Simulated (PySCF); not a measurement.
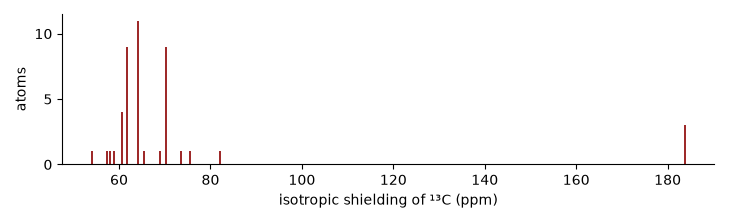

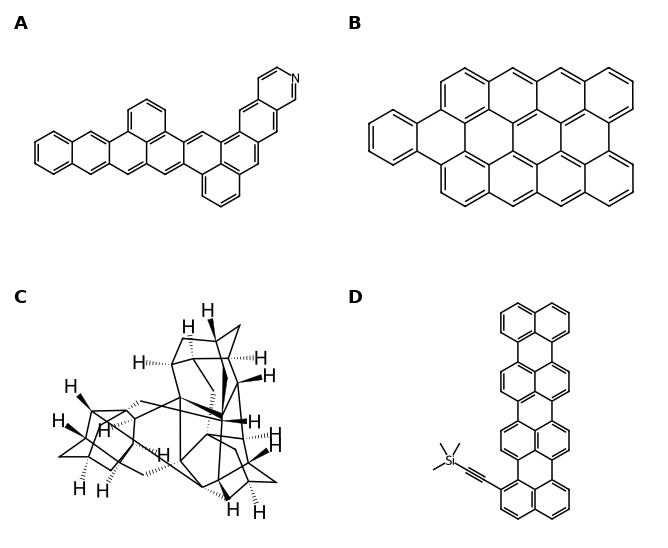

The sticks are computed shieldings of one of the molecules, for one fixed geometry (GFN2-xTB) with near-equal lines merged to their mean. Low shielding means a high chemical shift. Method: GIAO KT3/pcSseg-1 NMR shielding, non-relativistic, gas phase (PySCF 2.14.0).

Which molecule gives this pattern?

D, `C[Si](C)(C)C#Cc1ccc2cccc3c4ccc5c6ccc7c8cccc9cccc(c%10ccc(c%11ccc(c1c23)c4c5%11)c6c7%10)c98`. Its 45 C atoms give lines at 54.0, 57.3, 58.0, 59.0, 60.7 (4 atoms), 61.8 (9 atoms), 64.1 (11 atoms), 65.5, 68.9, 70.2 (9 atoms), 73.5, 75.5, 82.2, 183.7 (3 atoms) ppm.

The geometry is semi-empirical. Around Si such bond lengths and angles can be off by a tenth of an ångström or more and by several degrees, and values that hang on the shape move with them.

Cost: 4 timed runs behind this (KT3/pcSseg-1 NMR shielding; inputs of 60 to 74 atoms) took 2.1 to 4 min of wall time each, on 2 to 4 threads of AMD EPYC or Arm Neoverse N1. The hosts were shared, so the times are rough.
